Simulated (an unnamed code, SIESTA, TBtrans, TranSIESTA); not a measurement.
# 3 layers of Pt in Pd(100), on the host's in-plane sites (relaxed at zero bias, lead layers held): electron transport, part 2 of 4

A study of how the conductance of 3 layers of Pt in Pd(100), on the host's in-plane sites (relaxed at zero bias, lead layers held) changes with the level of theory. The current runs along the third cell vector; the first and last atoms are layers of the leads.

SIESTA 5.4.2, the unnamed code, TranSIESTA 5.4.2 and TBtrans 5.4.2; PBE, numerical atomic orbitals (DZP), PseudoDojo norm-conserving files converted to PSML; other levels are named step by step (the session's first sound run).

So far, transmission at the Fermi level: step 3 (the same cell by plane waves) 1.22.

In doubt: a PseudoDojo file used here is known to give poor structures and forces, which bears on pressures, cells, forces and phonons.

### Step 4. Bulk run of the lead

This step: PBE, numerical atomic orbitals (DZP), PseudoDojo norm-conserving files converted to PSML; periodic bulk run (SIESTA 5.4.2).

System of this step: principal layer of the lead. The cell holds 4 atoms: 4 Pd. Cell: a = 2.786 Å, b = 2.786 Å, c = 7.880 Å, α = 90.0°, β = 90.0°, γ = 90.0°. The structure's axis is c.

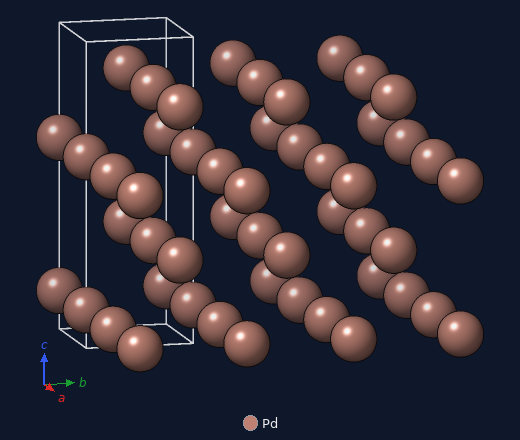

The cell of this step (palladium pink). 3×3×1 cells are drawn. Some periodic images of atoms are drawn too.

First the electrode alone: a periodic run of one principal layer, saved for the self-energies. Its Fermi level is the reference for all that follows.

ELEC.fdf

```
SystemLabel ELEC
NumberOfAtoms 4
NumberOfSpecies 2
%block ChemicalSpeciesLabel
  1 46 Pd
  2 78 Pt
%endblock ChemicalSpeciesLabel
LatticeConstant 1.0 Ang
%block LatticeVectors
  2.786001 0.000000 0.000000
  0.000000 2.786001 0.000000
  0.000000 0.000000 7.880000
%endblock LatticeVectors
AtomicCoordinatesFormat Ang
%block AtomicCoordinatesAndAtomicSpecies
  0.000000 0.000000 0.985000 1
  1.393000 1.393000 2.955000 1
  0.000000 0.000000 4.925000 1
  1.393000 1.393000 6.895000 1
%endblock AtomicCoordinatesAndAtomicSpecies
XC.Functional GGA
XC.Authors PBE
PAO.BasisSize DZP
PAO.EnergyShift 0.01 Ry
PAO.SplitNorm 0.15
Mesh.Cutoff 300 Ry
ElectronicTemperature 300 K
Spin non-polarized
MaxSCFIterations 200
SCF.MustConverge true
SCF.DM.Tolerance 0.0001
SCF.H.Tolerance 0.001 eV
SCF.Mixer.Method Pulay
SCF.Mixer.Weight 0.05
SCF.Mixer.History 10
WriteMullikenPop 1
%block kgrid.MonkhorstPack
  10 0 0 0.0
  0 10 0 0.0
  0 0 12 0.0
%endblock kgrid.MonkhorstPack
Diag.ParallelOverK true
TS.HS.Save true
TS.DE.Save true
```

Command:

```
OMP_NUM_THREADS=1 mpirun -n 4 siesta ELEC.fdf > dzp.lead.out
```

Output:

```text
[set-up: chosen lines alone; mixer, timer, moment and ruler lines and repeats of a warning are left out throughout]
                           *  WELCOME TO SIESTA  *
reinit: Reading from file ELEC.fdf
reinit: System Label: ELEC
Semicore shell(s) with  8 electrons included in the valence for Pd
Semicore shell(s) with  8 electrons included in the valence for Pt
%block PAO.Basis                 # Define Basis set
# WARNING: This information might be incomplete!
Pd                    5                    # Species label, number of l-shells
 n=4   0   1                         # n, l, Nzeta
   2.568
   1.000
 n=5   0   2                         # n, l, Nzeta
   7.504      5.540
   1.000      1.000
 n=4   1   1                         # n, l, Nzeta
   2.914
   1.000
 n=5   1   1                         # n, l, Nzeta
   7.504
   1.000
 n=4   2   2                         # n, l, Nzeta
   4.908      3.224
   1.000      1.000
Pt                    5                    # Species label, number of l-shells
 n=5   0   1                         # n, l, Nzeta
   2.496
   1.000
 n=6   0   2                         # n, l, Nzeta
   6.393      4.658
   1.000      1.000
 n=5   1   1                         # n, l, Nzeta
   2.949
   1.000
 n=6   1   1                         # n, l, Nzeta
   6.393
   1.000
 n=5   2   2                         # n, l, Nzeta
   4.859      3.270
   1.000      1.000
%endblock PAO.Basis
siesta: System type = bulk
initatomlists: Number of atoms, orbitals, and projectors:      4    76    72
redata: Spin configuration                          = none
redata: Mesh Cutoff                                 =   300.0000 Ry
redata: Max. number of SCF Iter                     =      200
Total number of electrons:    72.000000
siesta: k-grid: Number of k-points = 660
Attempting to read DM from file... Failed...
InitMesh: MESH = 30 x 30 x 90 = 81000
InitMesh: Mesh cutoff (required, used) =   300.000   320.466 Ry
[...]
iscf     Eharris(eV)        E_KS(eV)     FreeEng(eV)     dDmax    Ef(eV) dHmax(eV)
   scf:    1   -14725.057125   -14742.660327   -14742.678806  0.466434 -4.841971  2.662520
   scf:    2   -14743.026665   -14742.847388   -14742.866077  0.018898 -4.928689  2.325930
   scf:    3   -14743.662097   -14743.442503   -14743.462160  0.126323 -5.528713  0.020586
   scf:    4   -14743.442671   -14743.442655   -14743.462387  0.002523 -5.523329  0.028865
   scf:    5   -14743.442400   -14743.442531   -14743.462497  0.002480 -5.542450  0.002023
   scf:    6   -14743.442509   -14743.442523   -14743.462489  0.000555 -5.545752  0.008647
   scf:    7   -14743.442534   -14743.442532   -14743.462497  0.000511 -5.543015  0.001032
   scf:    8   -14743.442532   -14743.442532   -14743.462497  0.000015 -5.543115  0.000765
SCF Convergence by DM+H criterion
max |DM_out - DM_in|         :     0.0000151583
max |H_out - H_in|      (eV) :     0.0007646493
SCF cycle converged after 8 iterations
[...]
siesta: E_KS(eV) =           -14743.4425
[...]
Max    0.003963    constrained
[...]
siesta: Final energy (eV):
siesta:  Band Struct. =   -2363.093347
siesta:       Kinetic =    4937.401869
siesta:       Hartree =    2874.045470
siesta:         Edftu =       0.000000
siesta:       Eso     =       0.000000
siesta:    Ext. field =       0.000000
siesta:         Exch. =   -2170.449591
siesta:         Corr. =    -130.508241
siesta:     Bulk bias =       0.000000
siesta:   Exch.-corr. =   -2300.957832
siesta:  Ion-electron =  -11146.186158
siesta:       Ion-ion =   -9107.745881
siesta:       Ekinion =       0.000000
siesta: D3 dispersion =       0.000000
siesta:         Total =  -14743.442532
siesta:         Fermi =      -5.543115
[...]
WARNING: BASIS_ENTHALPY and BASIS_HARRIS_ENTHALPY files are deprecated. They will be removed in future releases.
[...]
Mulliken Atomic Populations:
Atom #   charge [q] valence [e]  Species
     1    -0.000000   18.000000  Pd
     2     0.000000   18.000000  Pd
     3    -0.000000   18.000000  Pd
     4     0.000000   18.000000  Pd
--------------------
 Total    -0.000000
[...]
Job completed
Job completed
```

Numbers from this step:

```yaml
free_energy: -14743.4625 eV
fermi_energy: -5.543 eV
orbitals: 76
largest_coupling_past_the_next_principal_layer: 0 eV
```

SIESTA lists orbital radii in bohr. The longest on the lead's atoms, 7.50 bohr, is 3.97 Å, so two such orbitals overlap up to 7.94 Å; the nearest atoms of layers two apart are 10.05 Å apart. The projectors of the pseudopotentials let the Hamiltonian reach a little farther than the overlap.

The open system couples each principal layer to its neighbours alone. The stored Hamiltonian has no element past the next layer.

### Step 5. Self-consistent junction, 0 V, case PBE, DZP

This step: PBE, numerical atomic orbitals (DZP), PseudoDojo norm-conserving files converted to PSML; open system by non-equilibrium Green functions (TranSIESTA 5.4.2).

System of this step: 3 layers of Pt in Pd(100), on the host's in-plane sites as built, then relaxed. The cell holds 16 atoms: 13 Pd and 3 Pt. Its edges and angles: a = 2.786 Å, b = 2.786 Å, c = 31.656 Å, α = 90.0°, β = 90.0°, γ = 90.0°. Regions: left electrode layer, 4 atoms (4 Pd); scattering region, 8 atoms (5 Pd and 3 Pt); right electrode layer, 4 atoms (4 Pd). The structure's axis is c.

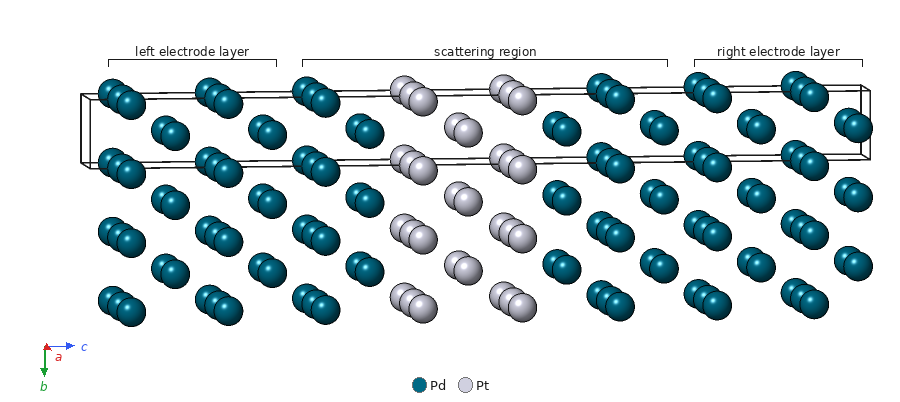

The cell of this step (palladium blue, platinum light grey). 2×3×1 cells are drawn. Some periodic images of atoms are drawn too.

Now the junction itself. A periodic cycle gives a start, then the density is found from Green functions with open boundaries, summed on a complex contour that starts below the deepest valence shell.

DEV.fdf

```
SystemLabel DEV
NumberOfAtoms 16
NumberOfSpecies 2
%block ChemicalSpeciesLabel
  1 46 Pd
  2 78 Pt
%endblock ChemicalSpeciesLabel
LatticeConstant 1.0 Ang
%block LatticeVectors
  2.786001 0.000000 0.000000
  0.000000 2.786001 0.000000
  0.000000 0.000000 31.656031
%endblock LatticeVectors
AtomicCoordinatesFormat Ang
%block AtomicCoordinatesAndAtomicSpecies
  0.000000 0.000000 0.985000 1
  1.393000 1.393000 2.955000 1
  0.000000 0.000000 4.925000 1
  1.393000 1.393000 6.895000 1
  -0.000000 -0.000000 8.867394 1
  1.393000 1.393000 10.843685 1
  -0.000000 -0.000000 12.826946 2
  1.393000 1.393000 14.842824 2
  -0.000000 -0.000000 16.858618 2
  1.393000 1.393000 18.842048 1
  -0.000000 -0.000000 20.819115 1
  1.393000 1.393000 22.791235 1
  0.000000 0.000000 24.761031 1
  1.393000 1.393000 26.731031 1
  0.000000 0.000000 28.701031 1
  1.393000 1.393000 30.671031 1
%endblock AtomicCoordinatesAndAtomicSpecies
XC.Functional GGA
XC.Authors PBE
PAO.BasisSize DZP
PAO.EnergyShift 0.01 Ry
PAO.SplitNorm 0.15
Mesh.Cutoff 300 Ry
ElectronicTemperature 300 K
Spin non-polarized
MaxSCFIterations 200
SCF.MustConverge true
SCF.DM.Tolerance 0.002
SCF.H.Tolerance 0.03 eV
TS.SCF.DM.Tolerance 0.0001
TS.SCF.H.Tolerance 2.205e-04 Ry
SCF.Mixer.Method Pulay
SCF.Mixer.Weight 0.05
SCF.Mixer.History 10
WriteMullikenPop 1
%block kgrid.MonkhorstPack
  10 0 0 0.0
  0 10 0 0.0
  0 0 2 0.0
%endblock kgrid.MonkhorstPack
%block TS.Elecs
  Left
  Right
%endblock TS.Elecs
%block TS.Elec.Left
  HS ELEC.TSHS
  DM-init bulk
  chemical-potential Left
  semi-inf-direction -A3
  electrode-position 1
  bulk true
  Eta 0.0001 eV
  Out-of-core true
  tbt.Out-of-core false
%endblock TS.Elec.Left
%block TS.Elec.Right
  HS ELEC.TSHS
  DM-init bulk
  chemical-potential Right
  semi-inf-direction +A3
  electrode-position end -1
  bulk true
  Eta 0.0001 eV
  Out-of-core true
  tbt.Out-of-core false
%endblock TS.Elec.Right
%block TS.ChemPots
  Left
  Right
%endblock TS.ChemPots
%block TS.ChemPot.Left
  mu V/2
  contour.eq
    begin
      C-Left
      T-Left
    end
%endblock TS.ChemPot.Left
%block TS.Contour.C-Left
  part circle
  from -120.0 eV + V/2 to -10 kT + V/2
  points 40
  method g-legendre
%endblock TS.Contour.C-Left
%block TS.Contour.T-Left
  part tail
  from prev to inf
  points 10
  method g-fermi
%endblock TS.Contour.T-Left
%block TS.ChemPot.Right
  mu -V/2
  contour.eq
    begin
      C-Right
      T-Right
    end
%endblock TS.ChemPot.Right
%block TS.Contour.C-Right
  part circle
  from -120.0 eV - V/2 to -10 kT - V/2
  points 40
  method g-legendre
%endblock TS.Contour.C-Right
%block TS.Contour.T-Right
  part tail
  from prev to inf
  points 10
  method g-fermi
%endblock TS.Contour.T-Right
TS.Elecs.Neglect.Principal true
TS.Contours.Eq.Pole 2.5 eV
%block TS.Contours.nEq
  neq
%endblock TS.Contours.nEq
%block TS.Contour.nEq.neq
  part line
  from -|V|/2 - 5 kT to |V|/2 + 5 kT
  delta 0.02 eV
  method mid-rule
%endblock TS.Contour.nEq.neq
Diag.ParallelOverK true
SaveElectrostaticPotential true
DM.UseSaveDM true
SolutionMethod transiesta
TS.Voltage 0 eV
TS.SCF.dQ.Converge false
TS.Contours.nEq.Eta 0.005 eV
```

Command:

```
OMP_NUM_THREADS=1 mpirun -n 4 siesta DEV.fdf > dzp.scf0.out
```

Output:

```text
[set-up: chosen lines alone; mixer, timer, moment and ruler lines and repeats of a warning are left out throughout]
                           *  WELCOME TO SIESTA  *
reinit: Reading from file DEV.fdf
reinit: System Label: DEV
Semicore shell(s) with  8 electrons included in the valence for Pd
Semicore shell(s) with  8 electrons included in the valence for Pt
# WARNING: This information might be incomplete!
siesta: System type = bulk
initatomlists: Number of atoms, orbitals, and projectors:     16   304   330
redata: Spin configuration                          = none
redata: Mesh Cutoff                                 =   300.0000 Ry
redata: Max. number of SCF Iter                     =      200
Total number of electrons:   288.000000
siesta: k-grid: Number of k-points = 116
Electrode: Left has very few k-points in the semi-infinite direction, at least 20 is recommended.
ts: Voltage                                         =    0.0000 Volts
ts: Electronic temperature                          =  300.000000 K
ts: Solution method                                 =    BTD
ts:           >> Electrodes <<
ts: >> Left
ts:   Semi-infinite direction for electrode         = negative wrt. E3
ts:   Chemical shift                                =    0.000000 eV
ts:   Electronic temperature                        =  300.000000 K
ts:   Bulk H, S in electrode region                 =    T
ts: >> Right
ts:   Semi-infinite direction for electrode         = positive wrt. E3
ts:   Chemical shift                                =    0.000000 eV
ts:   Electronic temperature                        =  300.000000 K
ts:   Bulk H, S in electrode region                 =    T
ts:            >> Residual contour <<
ts:    Number of poles                              =   16
ts:          >> Equilibrium contour <<
 Left principal cell is perfect!
 Right principal cell is perfect!
Attempting to read DM, EDM from TSDE file... Failed...
Attempting to read DM from file... Failed...
transiesta: Initialization run using siesta
InitMesh: MESH = 30 x 30 x 360 = 324000
InitMesh: Mesh cutoff (required, used) =   300.000   320.466 Ry
[...]
iscf     Eharris(eV)        E_KS(eV)     FreeEng(eV)     dDmax    Ef(eV) dHmax(eV)
   scf:    1   -45814.087948   -54348.004034   -54348.022035  1.044279 -2.824102**********
   scf:    2   468723.176786   101919.292644   101919.275603 67.898347-16.308504**********
   scf:    3   -80452.788742   -54850.355262   -54850.394764 67.052351 -3.584930699.675418
   scf:    4   -58420.736611   -57640.737498   -57640.793545  8.739907 -5.463584533.281840
   scf:    5   -58287.819750   -58042.623903   -58042.692657  0.298358 -5.023401382.376312
   scf:    6   -58129.169400   -58259.624111   -58259.695687  0.184027 -4.926298186.233895
   scf:    7   -57001.119894   -58185.595931   -58185.646103  0.413738 -4.625055325.609814
   scf:    8   -55762.526840   -57952.465570   -57952.534723  0.434642 -5.259662420.123516
   scf:    9   -58340.274510   -58550.923191   -58550.994952  0.340919 -5.031052 71.882466
   scf:   10   -54653.568231   -57183.262163   -57183.289827  0.503965 -4.207603638.463655
   scf:   11   -57230.244032   -57206.806365   -57206.833656  0.006734 -4.224399633.059014
   scf:   12   -57712.422572   -57466.861026   -57466.892657  0.055172 -4.532840572.582059
[... 63 further cycles ...]
ts-scf:   40   -68717.010992   -68717.033977   -68717.033977  0.000617 -5.700449  0.015496
ts-q:         D        E1        C1        E2        C2         dQ
ts-q:   143.421    71.403     0.581    71.403     0.596  0.663E-03
ts-scf:   41   -68717.061428   -68717.047389   -68717.047389  0.001242 -5.700449  0.027727
ts-q:   143.421    71.403     0.581    71.403     0.596  0.363E-03
ts-scf:   42   -68716.990586   -68717.019117   -68717.019117  0.000974 -5.700449  0.020130
ts-q:   143.421    71.403     0.581    71.403     0.596  0.401E-03
ts-scf:   43   -68717.009322   -68717.014206   -68717.014206  0.000924 -5.700449  0.014545
ts-q:   143.421    71.403     0.581    71.403     0.596  0.277E-03
ts-scf:   44   -68717.010383   -68717.012346   -68717.012346  0.000188 -5.700449  0.008182
ts-q:   143.421    71.403     0.581    71.403     0.596  0.615E-03
ts-scf:   45   -68717.044492   -68717.028281   -68717.028281  0.000411 -5.700449  0.010156
ts-q:   143.421    71.403     0.581    71.403     0.596  0.357E-03
ts-scf:   46   -68717.027197   -68717.027845   -68717.027845  0.000422 -5.700449  0.003682
ts-q:   143.421    71.403     0.581    71.403     0.596  0.327E-03
ts-scf:   47   -68717.030255   -68717.029063   -68717.029063  0.000479 -5.700449  0.009237
ts-q:   143.421    71.403     0.581    71.403     0.596  0.431E-03
ts-scf:   48   -68717.039011   -68717.033995   -68717.033995  0.000338 -5.700449  0.002872
ts-q:   143.421    71.403     0.581    71.403     0.596  0.365E-03
ts-scf:   49   -68717.026100   -68717.030075   -68717.030075  0.000249 -5.700449  0.004348
ts-q:   143.421    71.403     0.581    71.403     0.596  0.455E-03
ts-scf:   50   -68717.026817   -68717.028409   -68717.028409  0.000088 -5.700449  0.003141
ts-q:   143.421    71.403     0.581    71.403     0.596  0.389E-03
ts-scf:   51   -68717.021496   -68717.024980   -68717.024980  0.000054 -5.700449  0.002917
SCF Convergence by DM+H criterion
max |DM_out - DM_in|         :     0.0000543551
max |H_out - H_in|      (eV) :     0.0029169780
     Q(TS) - Q(dev)          :     0.0003893733
SCF cycle converged after 51 iterations
[...]
siesta: E_KS(eV) =           -58573.5700
[...]
Max    0.375936    constrained
[...]
Max    0.375936    constrained
[...]
transiesta: Charge distribution, target =    288.00000
Total charge                  [Q]  :    288.00039
Device                        [D]  :    143.42119
Left                          [E1] :    71.40285
Left                 / device [C1] :     0.58066
Right                         [E2] :    71.40285
Right                / device [C2] :     0.59569
Other                         [O]  :      0.59715
Excess charge                [dQ]  :  3.89373E-04
[...]
siesta: Final energy (eV):
siesta:  Band Struct. =   -9665.126904
siesta:       Kinetic =   19084.902755
siesta:       Hartree =   10730.257601
siesta:         Edftu =       0.000000
siesta:       Eso     =       0.000000
siesta:    Ext. field =       0.000000
siesta:         Exch. =   -8874.973238
siesta:         Corr. =    -541.867996
siesta:     Bulk bias =       0.000000
siesta:   Exch.-corr. =   -9416.841234
siesta:  Ion-electron =  -42638.022492
siesta:       Ion-ion =  -36333.866678
siesta:       Ekinion =       0.000000
siesta: D3 dispersion =       0.000000
siesta:         Total =  -58573.570048
ts:         E-dN  =       0.000000
ts:     Band Stru =   -4930.755790
ts:       Kinetic =    9214.795032
ts:      Ion-elec =  -42911.369701
ts:         Total =  -68717.024980
siesta:         Fermi =      -5.700449
siesta: Atomic forces (eV/Ang):
siesta:      1   -0.000002   -0.000002   -0.004136
siesta:      2    0.000002    0.000002    0.003143
siesta:      3   -0.000002   -0.000003   -0.030274
siesta:      4    0.000002    0.000003   -0.329069
siesta:      5   -0.000003   -0.000003    0.375936
siesta:      6    0.000002    0.000002    0.059415
siesta:      7   -0.000003   -0.000003    0.044515
siesta:      8    0.000003    0.000003   -0.004321
siesta:      9   -0.000003   -0.000003   -0.050402
siesta:     10    0.000002    0.000003   -0.043535
siesta:     11   -0.000002   -0.000002   -0.050464
siesta:     12    0.000003    0.000003   -0.024768
siesta:     13   -0.000003   -0.000003    0.031791
siesta:     14    0.000002    0.000002    0.010844
siesta:     15   -0.000002   -0.000002   -0.003842
siesta:     16    0.000001    0.000001    0.003883
siesta: ----------------------------------------
siesta:    Tot   -0.000004   -0.000004   -0.011282
[...]
WARNING: BASIS_ENTHALPY and BASIS_HARRIS_ENTHALPY files are deprecated. They will be removed in future releases.
[...]
Mulliken Atomic Populations:
Atom #   charge [q] valence [e]  Species
     1    -0.000000   18.000000  Pd
     2    -0.000013   18.000013  Pd
     3    -0.000885   18.000885  Pd
     4     0.009144   17.990856  Pd
     5     0.009085   17.990915  Pd
     6    -0.135141   18.135141  Pd
     7     0.140494   17.859506  Pt
     8    -0.046011   18.046011  Pt
     9     0.140407   17.859593  Pt
    10    -0.134502   18.134502  Pd
    11     0.012689   17.987311  Pd
    12     0.003615   17.996385  Pd
    13     0.001133   17.998867  Pd
    14    -0.000390   18.000390  Pd
    15    -0.000015   18.000015  Pd
    16     0.000000   18.000000  Pd
--------------------
 Total    -0.000389
[...]
Job completed
Job completed
```

This step gave:

```
orbitals                         : 304
excess charge of the open region : 3.89e-4 e
```

The open region is not held to a fixed charge; it ends 3.9e-4 electron over neutrality, which is small.

(Part 2 of 4 ends here.)

[Logs are printed without paths, hosts, clocks, repeated set-up lines and the standing remarks that a program may print on its own settings, such as how far it seeks lower states.]

[Hosts, paths, dates, database ids (printed as entryN), source tags and the programs' standing remarks are cut or masked in the printed files.]

[The hand estimate by Mott's formula is printed only where it lies within 25 % of the full integral.]
